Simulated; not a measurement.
**CH₄SSi···CH₄: density, localisation and related maps**

```yaml
atoms:
  - { symbol: Si, position_ang: [-1.5591, 0.4127, -0.0616] }
  - { symbol: C, position_ang: [1.9063, 0.6363, -0.4885] }
  - { symbol: S, position_ang: [-2.2464, 0.7097, -1.8540] }
  - { symbol: H, position_ang: [1.1774, 0.7381, -1.2938] }
  - { symbol: H, position_ang: [-1.3088, 1.5155, 0.9055] }
  - { symbol: C, position_ang: [-1.1678, -1.2150, 0.7315] }
  - { symbol: H, position_ang: [2.8293, 1.1355, -0.7820] }
  - { symbol: H, position_ang: [1.5284, 1.1033, 0.4223] }
  - { symbol: H, position_ang: [2.1082, -0.4192, -0.3067] }
  - { symbol: H, position_ang: [-0.1472, -1.2038, 1.1245] }
  - { symbol: H, position_ang: [-1.2797, -2.0354, 0.0230] }
  - { symbol: H, position_ang: [-1.8405, -1.3777, 1.5798] }
```

The product side of a reaction path; geometry: PBE0-D4/def2-TZVP.

Theory: RKS PBE0-D4/def2-TZVPP.

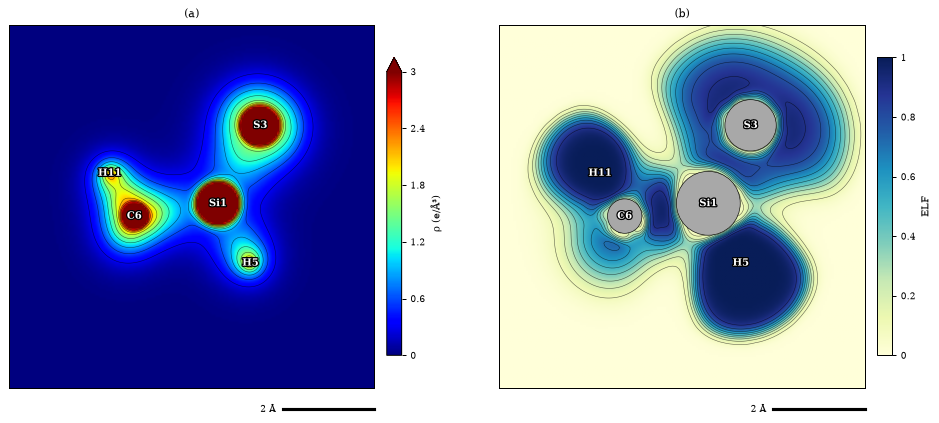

Figure 1. (a) total electron density; (b) electron localisation function on the plane of atoms S3, Si1 and C6. Grey discs cover the atomic cores in the ELF map.

> Describe what can be read from this map.

The section cuts through Si, S, H and C sites.
C–Si (1.85 Å): the density is about 1 e/Å³ at the midpoint; the ELF peaks at about 0.95 between the atoms (a shared electron pair).
Si–S (1.94 Å): the density is about 1.1 e/Å³ at the midpoint; the ELF peaks at about 0.85 between the atoms, as expected for a covalent bond.
C–H (1.09 Å): ρ at the midpoint is about 2 e/Å³; the ELF climbs to about 1 towards the hydrogen, as it does in any bond to H: an ordinary covalent bond to hydrogen.
Si–H (1.49 Å): the density is about 0.82 e/Å³ at the midpoint; the ELF climbs to about 1 towards the hydrogen.
The ELF also peaks beside S3, away from the bonds: lone-pair regions.

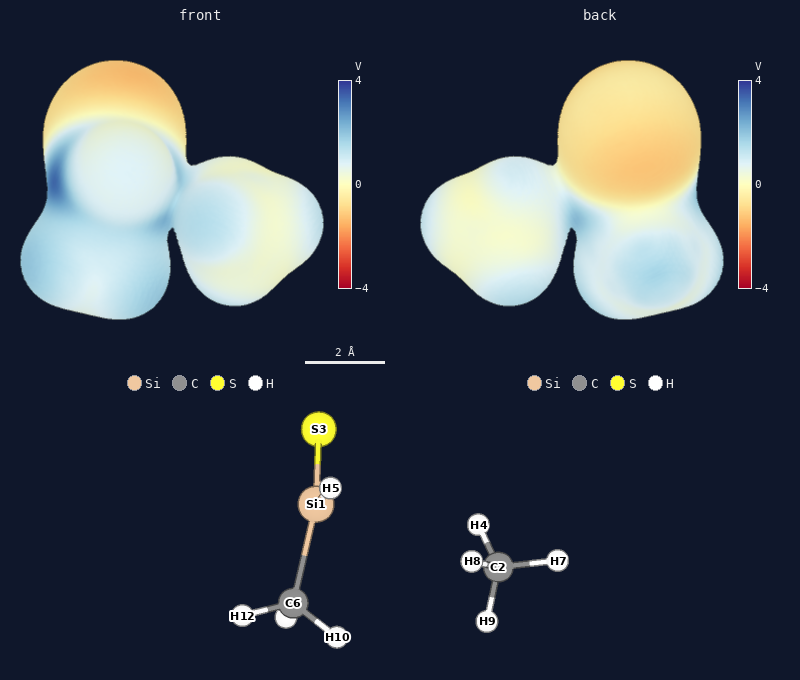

Figure 2. The molecular electrostatic potential painted on the density surface at 0.004 e/bohr³, seen from the front and from behind; the colour scale runs from red (negative) to blue (positive). The bare structure is drawn below in the same view.

> Describe the electrostatic potential map.

The most negative region (about −1.3 V) lies over S3, the most positive (about +3.0 V) over Si1.

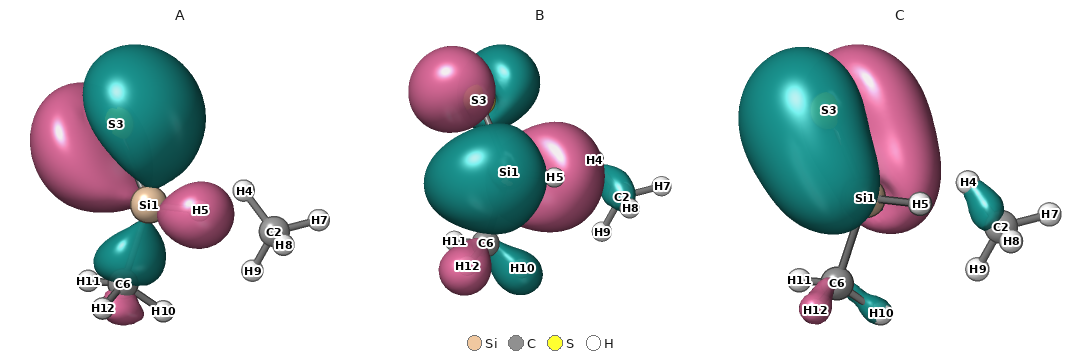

Figure 3. Three frontier orbitals at ±0.08 Å⁻³ᐟ² (teal and pink are the two phases), in no order.

> Which picture is the HOMO−1, the HOMO and the LUMO?

C is the HOMO−1 (−7.62 eV). Its weight (Hirshfeld) is mainly on S3 (about 70 %) and Si1 (about 25 %). A is the HOMO (−6.86 eV). By Hirshfeld shares it lies mainly on S3 (about 80 %); largely a lone pair of S3. B is the LUMO (−1.87 eV). Its weight (Hirshfeld) is mainly on Si1 (about 55 %) and S3 (about 25 %); π-antibonding (π*) across Si1–S3.

> What is the HOMO–LUMO gap?

4.99 eV between the orbital energies.

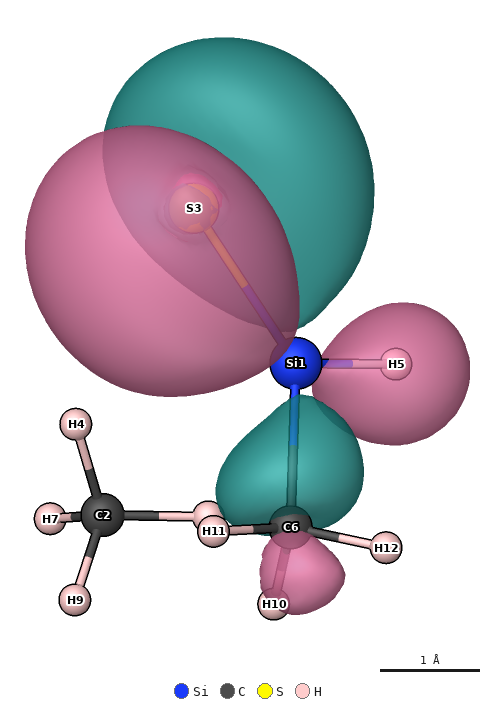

Figure 4. The HOMO at ±0.08 Å⁻³ᐟ² (teal and pink are the two phases), seen at an oblique angle.

> Describe this orbital and give its energy.

By Hirshfeld shares it lies mainly on S3 (about 80 %); largely a lone pair of S3. Its energy is −6.86 eV.

Cost: a run of the PBE0-D4/def2-TZVPP calculation behind this (12 atoms in its input) needed 2 s (wall time) on 4 threads of Intel Xeon Platinum 8488C. Launch command: `dft run in.yaml --threads 4 --pin off --events-out ev --progress --plain --max-ram 9574MiB`. The host was shared, and the program was a development build.
